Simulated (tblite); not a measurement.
**Run report: CH$_{10}$BNPSi$_{2}$, geometry relaxation**

The run: geometry relaxation of CH$_{10}$BNPSi$_{2}$, multiplicity 2, SMILES [BH]P[SiH2]C[SiH2]N. Method and program: GFN2-xTB geometry optimisation, gas phase (tblite 0.8.0).

It belongs to a series of runs on one base structure; here: H removed from B.

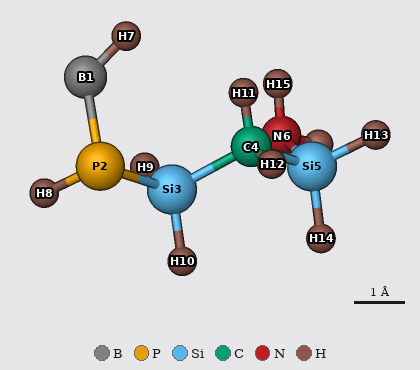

Fig. 1: The structure as given in the input (ball-and-stick view, seen at a tilt; atoms are numbered from 1 in the order of the input).

Key numbers

| quantity | value |
| --- | --- |
| outcome | converged |
| total energy | −470.3046 eV |
| hardware | 1 CPU thread, shared host |
| wall time | 0.52 s |
| peak memory | 0.17 GiB |

Input
```
{"job": {"kind": "relax", "xc": "GFN2-xTB", "basis": "xTB"}, "charge": 0, "multiplicity": 2}
B     -2.679000     2.021700     0.138900
P     -3.100100     0.149800     0.281200
Si    -1.137900    -0.508900    -0.516800
C      0.181800    -0.236700     0.757000
Si     1.832200    -0.800400     0.098000
N      2.270000     0.202100    -1.327500
H     -1.917800     2.527300     0.880200
H     -3.773100     0.087000    -0.984600
H     -0.823100     0.268300    -1.726500
H     -1.222000    -1.933900    -0.861300
H      0.233400     0.829600     1.029400
H     -0.065800    -0.838900     1.673000
H      2.852800    -0.645300     1.144000
H      1.757000    -2.211600    -0.314100
H      2.355500     1.194900    -0.981600
H      3.228500    -0.096100    -1.606300
```

The first line tells a small driver script what to run in tblite; the rest is the geometry in Å.

Launch command:
```bash
OMP_NUM_THREADS=1 python <driver script> task.json out
```

The program's output
```
step      E/eV     max force
  0    -469.71884    2.327
  1    -469.95591    1.584
  2    -470.07724    0.764
  3    -470.10030    0.538
  4    -470.13567    0.448
  5    -470.15289    0.443
  6    -470.18617    0.445
  7    -470.20133    0.348
  8    -470.21282    0.217
  9    -470.22089    0.249
 10    -470.23108    0.245
 11    -470.23860    0.194
 12    -470.24379    0.158
 13    -470.24785    0.142
 14    -470.25168    0.169
 15    -470.25511    0.150
 16    -470.25777    0.137
 17    -470.26008    0.119
 18    -470.26273    0.137
 19    -470.26555    0.134
 20    -470.26815    0.133
 21    -470.27062    0.135
 22    -470.27361    0.190
 23    -470.27767    0.207
 24    -470.28195    0.173
 25    -470.28497    0.138
 26    -470.28683    0.097
 27    -470.28832    0.100
 28    -470.28997    0.109
 29    -470.29172    0.099
 30    -470.29325    0.078
 31    -470.29453    0.074
 32    -470.29572    0.084
 33    -470.29657    0.065
 34    -470.29713    0.051
 35    -470.29770    0.066
 36    -470.29846    0.098
 37    -470.29933    0.104
 38    -470.30003    0.066
 39    -470.30041    0.038
 40    -470.30067    0.045
 41    -470.30100    0.064
 42    -470.30147    0.072
 43    -470.30192    0.050
 44    -470.30224    0.043
 45    -470.30249    0.036
 46    -470.30276    0.049
 47    -470.30306    0.055
 48    -470.30333    0.038
 49    -470.30353    0.034
 50    -470.30371    0.033
 51    -470.30392    0.045
 52    -470.30415    0.051
 53    -470.30432    0.035
 54    -470.30441    0.023
 55    -470.30446    0.020
 56    -470.30451    0.022
 57    -470.30457    0.015
 58    -470.30462    0.011
 59    -470.30464    0.009
```

Trajectory as extended XYZ (Å, eV, eV/Å), 14 of the 60 frames kept, from step=0 to step=59
```
16
Properties=species:S:1:pos:R:3:forces:R:3 step=0 energy=-469.71884
B    -2.6790    2.0217    0.1389   -0.0630  -1.6400   0.7030
P    -3.1001    0.1498    0.2812   -0.4460   2.0910  -0.9180
Si   -1.1379   -0.5089   -0.5168   -0.2160  -0.0830  -0.8740
C     0.1818   -0.2367    0.7570   -0.0550   0.0290   1.2580
Si    1.8322   -0.8004    0.0980    0.7960   0.1580  -0.9810
N     2.2700    0.2021   -1.3275    0.9260   0.1300   1.6770
H    -1.9178    2.5273    0.8802   -0.2250   0.0300  -0.2240
H    -3.7731    0.0870   -0.9846    0.2190  -0.3300   0.6950
H    -0.8231    0.2683   -1.7265    0.0400  -0.1210  -0.0550
H    -1.2220   -1.9339   -0.8613   -0.1160   0.0210  -0.0050
H     0.2334    0.8296    1.0294   -0.0960  -0.4770   0.1320
H    -0.0658   -0.8389    1.6730    0.2560   0.7340  -0.6710
H     2.8528   -0.6453    1.1440    0.0150  -0.0690   0.1180
H     1.7570   -2.2116   -0.3141    0.0720   0.2500  -0.0370
H     2.3555    1.1949   -0.9816   -0.0860  -1.2450  -0.7960
H     3.2285   -0.0961   -1.6063   -1.0220   0.5230  -0.0230
16
Properties=species:S:1:pos:R:3:forces:R:3 step=5 energy=-470.15289
B    -2.6779    1.9697    0.2017   -0.2960   0.0940  -0.1400
P    -3.1094    0.2447    0.2320    0.0280  -0.2170  -0.0230
Si   -1.1422   -0.5060   -0.5436    0.0040   0.0030  -0.2250
C     0.1897   -0.2382    0.7550   -0.1070   0.0280   0.3760
Si    1.8635   -0.8118    0.1188    0.2200   0.1260  -0.1600
N     2.3110    0.1793   -1.2300    0.2040   0.1480   0.1040
H    -1.9357    2.5358    0.8661    0.2370   0.2670   0.2620
H    -3.7923    0.0492   -0.9658   -0.1400  -0.0590  -0.0160
H    -0.8120    0.2592   -1.7572    0.0260  -0.1180  -0.0570
H    -1.2491   -1.9354   -0.8662   -0.1480   0.0600  -0.0090
H     0.2246    0.8081    1.0570    0.0170  -0.0110  -0.0350
H    -0.0498   -0.7995    1.6639    0.0120   0.0660  -0.1500
H     2.8595   -0.6631    1.1699    0.1690  -0.1160   0.3800
H     1.7705   -2.1917   -0.3329    0.0670  -0.0670  -0.0940
H     2.3433    1.1760   -1.0364   -0.1270  -0.2050  -0.1300
H     3.1986   -0.0674   -1.6495   -0.1660   0.0020  -0.0820
16
Properties=species:S:1:pos:R:3:forces:R:3 step=9 energy=-470.22089
B    -2.7139    1.9952    0.2375   -0.0240  -0.0030   0.0590
P    -3.0986    0.2465    0.2033    0.1160   0.1260   0.0170
Si   -1.1294   -0.5009   -0.5741    0.1080   0.0000   0.1210
C     0.1959   -0.2351    0.7579    0.1320  -0.0090  -0.1090
Si    1.9084   -0.8117    0.1568    0.0180  -0.0090   0.1410
N     2.3579    0.1754   -1.1769   -0.1010  -0.0310  -0.0990
H    -1.9301    2.5742    0.8873   -0.2050  -0.1130  -0.0850
H    -3.8420    0.0145   -0.9629    0.0280   0.1060   0.1010
H    -0.7942    0.2308   -1.8030    0.0460  -0.0520  -0.0660
H    -1.3034   -1.9264   -0.8742   -0.0510   0.0090  -0.0200
H     0.2229    0.8082    1.0699    0.0330   0.0410  -0.1150
H    -0.0492   -0.7867    1.6617   -0.0940  -0.1310  -0.0020
H     2.8879   -0.7076    1.2607   -0.1240  -0.1150   0.0080
H     1.7998   -2.1802   -0.3640    0.1010   0.1200   0.0640
H     2.3059    1.1737   -1.0867   -0.0690   0.1550   0.0300
H     3.1746   -0.0611   -1.7106    0.0850  -0.0930  -0.0470
16
Properties=species:S:1:pos:R:3:forces:R:3 step=14 energy=-470.25168
B    -2.7568    2.0133    0.2524   -0.0810   0.0610  -0.0130
P    -3.0607    0.2626    0.2007   -0.0210  -0.0320   0.0240
Si   -1.0999   -0.5018   -0.5783   -0.0540  -0.0300  -0.1570
C     0.2189   -0.2393    0.7519   -0.0830  -0.0080  -0.0170
Si    1.9368   -0.7998    0.1803   -0.0130   0.0060  -0.1260
N     2.3587    0.1767   -1.1748    0.0040   0.0360   0.0250
H    -1.9699    2.5766    0.8908    0.0000   0.1000   0.0640
H    -3.8506    0.0334   -0.9297    0.0620   0.0070   0.0560
H    -0.7726    0.1966   -1.8318    0.0420  -0.0290  -0.0010
H    -1.3391   -1.9167   -0.8808    0.0160  -0.0280   0.0110
H     0.2351    0.8106    1.0435    0.0200  -0.0180   0.0290
H    -0.0660   -0.8028    1.6417    0.0560   0.0530  -0.0250
H     2.8724   -0.7574    1.3122    0.0300   0.0200   0.0650
H     1.8457   -2.1516   -0.3587    0.0680  -0.0930  -0.0030
H     2.2769    1.1807   -1.1061    0.0410  -0.1090  -0.0270
H     3.1636   -0.0722   -1.7304   -0.0860   0.0640   0.0960
16
Properties=species:S:1:pos:R:3:forces:R:3 step=18 energy=-470.26273
B    -2.7917    2.0353    0.2654    0.0340   0.0030   0.0800
P    -3.0408    0.2730    0.2077    0.0190   0.0760   0.0200
Si   -1.0991   -0.5077   -0.6047    0.0040   0.0080   0.0760
C     0.2161   -0.2428    0.7325    0.0460  -0.0040  -0.0060
Si    1.9436   -0.8032    0.1847   -0.0110  -0.0710   0.0500
N     2.3536    0.1764   -1.1654   -0.0010  -0.0110  -0.0440
H    -1.9984    2.6003    0.9028   -0.0710   0.0750  -0.0030
H    -3.8435    0.0414   -0.9036   -0.0210  -0.0420  -0.0260
H    -0.7492    0.1756   -1.8545    0.0180   0.0150  -0.0710
H    -1.3532   -1.9230   -0.8829    0.0150  -0.0540  -0.0120
H     0.2439    0.8032    1.0375   -0.0280   0.0210  -0.0590
H    -0.0606   -0.7975    1.6269   -0.0360  -0.0530   0.0150
H     2.8636   -0.7757    1.3417   -0.0490   0.0580  -0.0670
H     1.8875   -2.1578   -0.3569    0.0380  -0.0590   0.0010
H     2.2703    1.1765   -1.1214   -0.0530   0.1030   0.0730
H     3.1504   -0.0650   -1.7269    0.0960  -0.0630  -0.0250
16
Properties=species:S:1:pos:R:3:forces:R:3 step=23 energy=-470.27767
B    -2.8275    2.0670    0.3056   -0.0090   0.0100   0.0230
P    -3.0093    0.3041    0.2217    0.0090  -0.0460  -0.1200
Si   -1.0951   -0.5177   -0.6232    0.0110  -0.0510  -0.1040
C     0.2198   -0.2564    0.7114   -0.0580  -0.0450   0.0070
Si    1.9424   -0.8261    0.1737    0.0260   0.0360  -0.0920
N     2.3447    0.1739   -1.1709    0.0760  -0.0020   0.0160
H    -2.0600    2.6768    0.9260   -0.0150   0.0930   0.0330
H    -3.8316    0.0405   -0.8745    0.0000   0.0040   0.0520
H    -0.7208    0.1483   -1.8896   -0.0780  -0.0640   0.1080
H    -1.3526   -1.9443   -0.8866    0.0100   0.1020   0.0100
H     0.2442    0.7953    1.0000    0.0090  -0.0340  -0.0110
H    -0.0668   -0.8075    1.6065   -0.0140   0.0130   0.0030
H     2.8332   -0.7619    1.3415    0.0750   0.0400   0.0440
H     1.9551   -2.1939   -0.3475   -0.0280   0.0460  -0.0030
H     2.2535    1.1789   -1.1028    0.0370  -0.2040   0.0020
H     3.1632   -0.0681   -1.7084   -0.0510   0.1030   0.0320
16
Properties=species:S:1:pos:R:3:forces:R:3 step=27 energy=-470.28832
B    -2.8632    2.0935    0.3572   -0.0180  -0.0080  -0.0110
P    -2.9721    0.3341    0.2033    0.0350   0.0400   0.0220
Si   -1.0842   -0.5308   -0.6492   -0.0270  -0.0120   0.0390
C     0.2224   -0.2763    0.6913    0.0060  -0.0110  -0.0080
Si    1.9558   -0.8415    0.1757    0.0140   0.0070   0.0730
N     2.3601    0.1610   -1.1589   -0.0230  -0.0510  -0.0450
H    -2.1193    2.7611    0.9507   -0.0580  -0.0140  -0.0090
H    -3.8389    0.0325   -0.8432   -0.0080   0.0560   0.0010
H    -0.7090    0.1096   -1.9152   -0.0240   0.0350  -0.0470
H    -1.3656   -1.9452   -0.8924   -0.0180  -0.0890  -0.0260
H     0.2446    0.7790    0.9675    0.0260  -0.0190   0.0040
H    -0.0775   -0.8125    1.5900   -0.0060  -0.0230   0.0130
H     2.8244   -0.7537    1.3625    0.0560   0.0250   0.0040
H     2.0102   -2.2052   -0.3473   -0.0530   0.0050   0.0000
H     2.2340    1.1565   -1.0975    0.0000   0.0530   0.0160
H     3.1706   -0.0530   -1.7116    0.0960   0.0060  -0.0260
16
Properties=species:S:1:pos:R:3:forces:R:3 step=32 energy=-470.29572
B    -2.8931    2.1136    0.3825   -0.0270   0.0220  -0.0100
P    -2.9414    0.3616    0.2021   -0.0570  -0.0140  -0.0030
Si   -1.0836   -0.5534   -0.6638    0.0280  -0.0320  -0.0390
C     0.2245   -0.2986    0.6776    0.0250  -0.0040  -0.0050
Si    1.9672   -0.8491    0.1781    0.0380   0.0060  -0.0390
N     2.3620    0.1428   -1.1751    0.0500   0.0520   0.0440
H    -2.1845    2.8202    0.9672   -0.0030   0.0190   0.0180
H    -3.8364    0.0546   -0.8184    0.0030   0.0100   0.0020
H    -0.7177    0.0945   -1.9339   -0.0280  -0.0200   0.0160
H    -1.3698   -1.9737   -0.9034   -0.0150   0.0300  -0.0020
H     0.2529    0.7590    0.9431   -0.0250   0.0040   0.0260
H    -0.0855   -0.8253    1.5800    0.0340  -0.0080  -0.0160
H     2.8374   -0.7256    1.3620    0.0290   0.0010  -0.0190
H     2.0240   -2.2143   -0.3377   -0.0250  -0.0160   0.0190
H     2.2314    1.1385   -1.0796    0.0040  -0.0320  -0.0480
H     3.2051   -0.0360   -1.6977   -0.0310  -0.0170   0.0560
16
Properties=species:S:1:pos:R:3:forces:R:3 step=36 energy=-470.29846
B    -2.9031    2.1194    0.3842    0.0040  -0.0290   0.0100
P    -2.9460    0.3651    0.1999    0.0530   0.0320  -0.0060
Si   -1.0804   -0.5614   -0.6668   -0.0490   0.0550   0.0640
C     0.2314   -0.3025    0.6749   -0.0190   0.0120  -0.0040
Si    1.9788   -0.8481    0.1805   -0.0420  -0.0060   0.0240
N     2.3752    0.1441   -1.1673    0.0010  -0.0040  -0.0070
H    -2.1967    2.8294    0.9719   -0.0330  -0.0190  -0.0110
H    -3.8418    0.0617   -0.8192    0.0020  -0.0020  -0.0170
H    -0.7303    0.0914   -1.9371   -0.0030  -0.0150  -0.0040
H    -1.3782   -1.9776   -0.9083   -0.0060   0.0090   0.0020
H     0.2491    0.7540    0.9487   -0.0050  -0.0040  -0.0120
H    -0.0775   -0.8308    1.5766    0.0280  -0.0370  -0.0180
H     2.8560   -0.7206    1.3592    0.0120  -0.0160  -0.0200
H     2.0107   -2.2155   -0.3334    0.0100  -0.0070   0.0220
H     2.2309    1.1370   -1.0903   -0.0060   0.0510  -0.0220
H     3.2144   -0.0368   -1.6906    0.0530  -0.0200  -0.0020
16
Properties=species:S:1:pos:R:3:forces:R:3 step=41 energy=-470.30100
B    -2.9229    2.1292    0.3967   -0.0080   0.0080  -0.0020
P    -2.9347    0.3806    0.1983   -0.0630  -0.0040  -0.0070
Si   -1.0859   -0.5635   -0.6665    0.0170  -0.0210  -0.0340
C     0.2331   -0.3095    0.6667   -0.0040  -0.0030   0.0060
Si    1.9815   -0.8500    0.1785    0.0170   0.0160  -0.0130
N     2.3870    0.1437   -1.1661    0.0090   0.0010  -0.0270
H    -2.2348    2.8552    0.9814    0.0020   0.0160   0.0170
H    -3.8388    0.0709   -0.8131    0.0180  -0.0150   0.0040
H    -0.7386    0.0762   -1.9448    0.0040   0.0000   0.0030
H    -1.3868   -1.9800   -0.9114   -0.0130   0.0270   0.0220
H     0.2458    0.7459    0.9424    0.0000   0.0050   0.0280
H    -0.0654   -0.8490    1.5644   -0.0080  -0.0060   0.0140
H     2.8686   -0.7159    1.3490   -0.0100  -0.0150   0.0040
H     2.0169   -2.2243   -0.3180    0.0070   0.0070   0.0010
H     2.2299    1.1372   -1.1021    0.0140  -0.0300  -0.0200
H     3.2374   -0.0377   -1.6725    0.0170   0.0150   0.0040
16
Properties=species:S:1:pos:R:3:forces:R:3 step=45 energy=-470.30249
B    -2.9350    2.1356    0.4010   -0.0020  -0.0070  -0.0020
P    -2.9423    0.3870    0.1971    0.0270   0.0050  -0.0050
Si   -1.0886   -0.5614   -0.6666   -0.0020   0.0160   0.0260
C     0.2335   -0.3118    0.6673    0.0190   0.0030  -0.0130
Si    1.9855   -0.8439    0.1765    0.0070  -0.0110  -0.0110
N     2.3997    0.1406   -1.1727    0.0030  -0.0070  -0.0170
H    -2.2536    2.8667    0.9901   -0.0180  -0.0160  -0.0030
H    -3.8377    0.0688   -0.8181   -0.0050   0.0040  -0.0070
H    -0.7434    0.0696   -1.9501    0.0070   0.0080   0.0140
H    -1.4005   -1.9749   -0.9057   -0.0100  -0.0020   0.0170
H     0.2432    0.7419    0.9517   -0.0090  -0.0180   0.0300
H    -0.0579   -0.8633    1.5615   -0.0130   0.0260  -0.0160
H     2.8771   -0.7228    1.3449   -0.0170   0.0180   0.0120
H     2.0182   -2.2219   -0.3077    0.0040  -0.0110  -0.0250
H     2.2345    1.1327   -1.1220   -0.0110   0.0080  -0.0020
H     3.2600   -0.0339   -1.6643    0.0200  -0.0160   0.0040
16
Properties=species:S:1:pos:R:3:forces:R:3 step=50 energy=-470.30371
B    -2.9481    2.1406    0.4048   -0.0120   0.0000  -0.0090
P    -2.9397    0.3942    0.1953   -0.0230  -0.0020  -0.0070
Si   -1.0902   -0.5580   -0.6638    0.0160  -0.0160  -0.0150
C     0.2376   -0.3138    0.6636   -0.0110   0.0060   0.0150
Si    1.9895   -0.8444    0.1685   -0.0100  -0.0040   0.0140
N     2.4085    0.1348   -1.1846    0.0070  -0.0010   0.0210
H    -2.2784    2.8768    0.9987   -0.0020   0.0000   0.0070
H    -3.8344    0.0696   -0.8202    0.0070   0.0080   0.0080
H    -0.7420    0.0660   -1.9494    0.0050   0.0100   0.0040
H    -1.4123   -1.9715   -0.8938    0.0000   0.0080   0.0110
H     0.2411    0.7347    0.9647    0.0230   0.0210  -0.0120
H    -0.0577   -0.8688    1.5535    0.0120  -0.0300   0.0020
H     2.8725   -0.7189    1.3436   -0.0080   0.0190  -0.0020
H     2.0266   -2.2253   -0.3088   -0.0010   0.0020  -0.0260
H     2.2360    1.1266   -1.1358    0.0000  -0.0200  -0.0130
H     3.2834   -0.0337   -1.6535   -0.0040  -0.0020   0.0000
16
Properties=species:S:1:pos:R:3:forces:R:3 step=54 energy=-470.30441
B    -2.9587    2.1433    0.4041   -0.0010   0.0020   0.0050
P    -2.9413    0.3972    0.1927   -0.0100   0.0090   0.0030
Si   -1.0890   -0.5563   -0.6623   -0.0060   0.0100   0.0070
C     0.2392   -0.3129    0.6651    0.0030  -0.0140  -0.0050
Si    1.9902   -0.8455    0.1672    0.0000   0.0040   0.0020
N     2.4181    0.1296   -1.1854   -0.0010   0.0030  -0.0030
H    -2.2938    2.8792    1.0047   -0.0070  -0.0030  -0.0020
H    -3.8337    0.0719   -0.8230    0.0000  -0.0020  -0.0070
H    -0.7409    0.0676   -1.9475    0.0070   0.0040  -0.0030
H    -1.4213   -1.9684   -0.8835    0.0120   0.0020   0.0000
H     0.2453    0.7345    0.9724    0.0090  -0.0190  -0.0090
H    -0.0534   -0.8792    1.5493    0.0070   0.0080   0.0090
H     2.8701   -0.7120    1.3432   -0.0010   0.0010   0.0040
H     2.0282   -2.2249   -0.3167   -0.0030   0.0110  -0.0020
H     2.2363    1.1198   -1.1504   -0.0100   0.0000   0.0000
H     3.2972   -0.0353   -1.6471    0.0010  -0.0140   0.0010
16
Properties=species:S:1:pos:R:3:forces:R:3 step=59 energy=-470.30464
B    -2.9646    2.1460    0.4063   -0.0050  -0.0010  -0.0010
P    -2.9426    0.4006    0.1922   -0.0030  -0.0020  -0.0040
Si   -1.0901   -0.5540   -0.6619    0.0040  -0.0030   0.0020
C     0.2401   -0.3167    0.6640    0.0010   0.0020   0.0040
Si    1.9914   -0.8458    0.1668    0.0030  -0.0030   0.0010
N     2.4203    0.1277   -1.1861   -0.0050  -0.0040  -0.0030
H    -2.3023    2.8828    1.0077   -0.0020   0.0030   0.0030
H    -3.8334    0.0722   -0.8242   -0.0010   0.0020  -0.0030
H    -0.7376    0.0678   -1.9478   -0.0010   0.0010   0.0090
H    -1.4209   -1.9669   -0.8807    0.0050   0.0040  -0.0050
H     0.2497    0.7302    0.9709    0.0010   0.0050   0.0000
H    -0.0507   -0.8810    1.5500    0.0000   0.0010   0.0020
H     2.8678   -0.7092    1.3450    0.0030  -0.0030   0.0020
H     2.0309   -2.2231   -0.3198    0.0020  -0.0090   0.0010
H     2.2336    1.1170   -1.1550    0.0030   0.0020  -0.0060
H     3.3008   -0.0386   -1.6446   -0.0040   0.0030  -0.0020
```

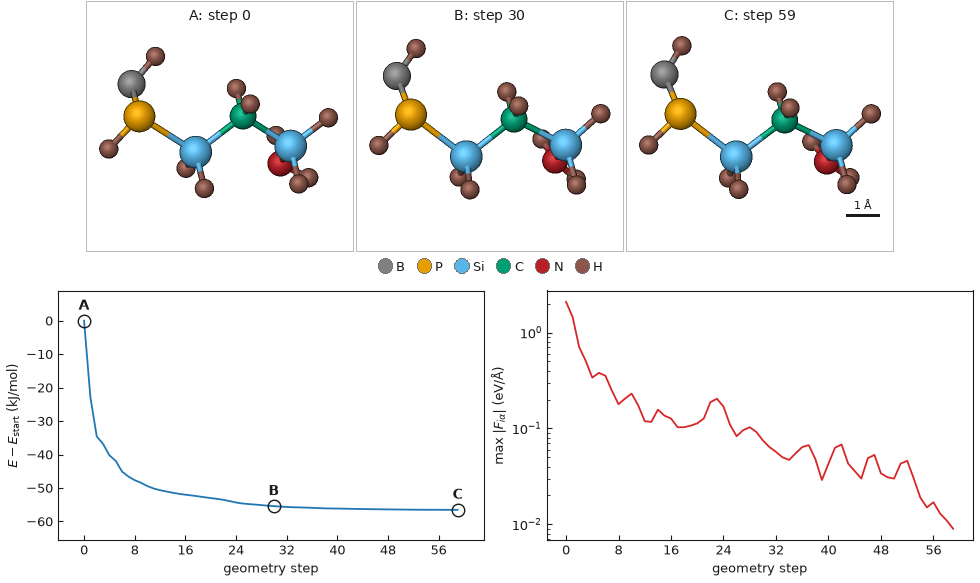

Fig. 2: Frames of the relaxation (ball-and-stick view, seen at a tilt) above the curves, on which the letters mark them (steps are counted from 0).

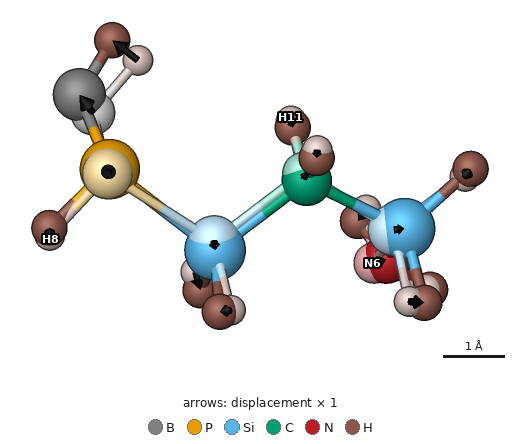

Fig. 3: Start (faint) and end (solid) with the displacements as black arrows, at true length (ball-and-stick view, seen at a tilt). The two geometries are laid on each other by the best rigid fit. Over 59 geometry steps the energy falls by 56.5 kJ/mol. The largest force component goes from 2.1 to 0.009 eV/Å. The atom that moves furthest after the best rigid fit is H7 (0.54 Å). By element the largest moves are H 0.54 Å, B 0.41 Å, P 0.31 Å, N 0.22 Å, Si 0.18 Å, C 0.13 Å. Among the contacts that change: B1–P2 1.924 → 1.759 Å, Si5–N6 1.797 → 1.721 Å, N6–H15 1.055 → 1.007 Å, P2–H8 1.435 → 1.391 Å. Among the angles that change: B1–P2–Si3 93.9° → 118.5°, B1–P2–H8 94.6° → 108.4°, Si5–N6–H16 106.1° → 118.9°. (Atoms are counted from 1 in the order of the input.)

Hardware: one thread of Arm Neoverse V1. The machine was shared with other jobs.
